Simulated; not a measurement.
## A ladder of methods for CH3AlClI (SMILES [CH3][Al]([Cl])[I])

The species is CH3AlClI (7 atoms), meant as a singlet with charge 0. As SMILES, `[CH3][Al]([Cl])[I]`. Geometry: relaxed at PBE0-D4/def2-TZVP.

Each level gives the HOMO–LUMO gap (eV). The values are calculated.

```csv
level,kind,program,value (eV)
HF/def2-SVP (core potential),Hartree–Fock,unnamed code,12.01
SVWN5/def2-SVP (core potential),LDA,unnamed code,4.63
revPBE/def2-SVP (core potential),GGA,unnamed code,4.76
B3LYP/def2-SVP (core potential),global hybrid,unnamed code,6.15
BHLYP/def2-SVP (core potential),global hybrid,unnamed code,8.37
PBE0/def2-SVP (core potential),global hybrid,unnamed code,6.60
wB97X/def2-SVP (core potential),range-separated hybrid,unnamed code,10.76
B2PLYP/def2-SVP (core potential),double hybrid,unnamed code,8.58
```

The values span 4.63 to 12.01 eV. Orbital gaps aren't excitation energies, and those of double hybrids come from the SCF part alone; they tend to grow with the share of exact exchange.

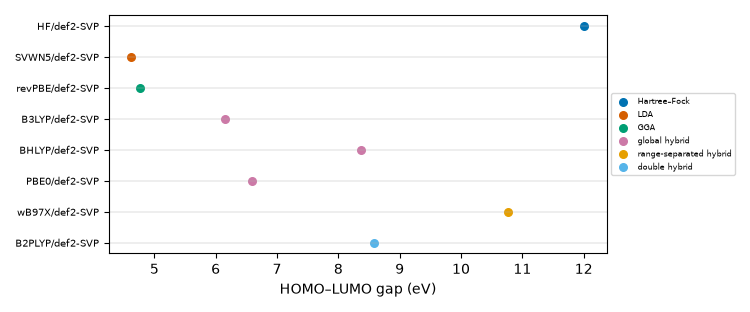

The values of the table, level by level.

Cost: 8 timed runs behind this (inputs of 7 atoms) took 3.6 to 42 s of wall time each (median 11 s), on one thread of Arm Neoverse V1. The hosts were shared, so the times are rough. The program was a development build.
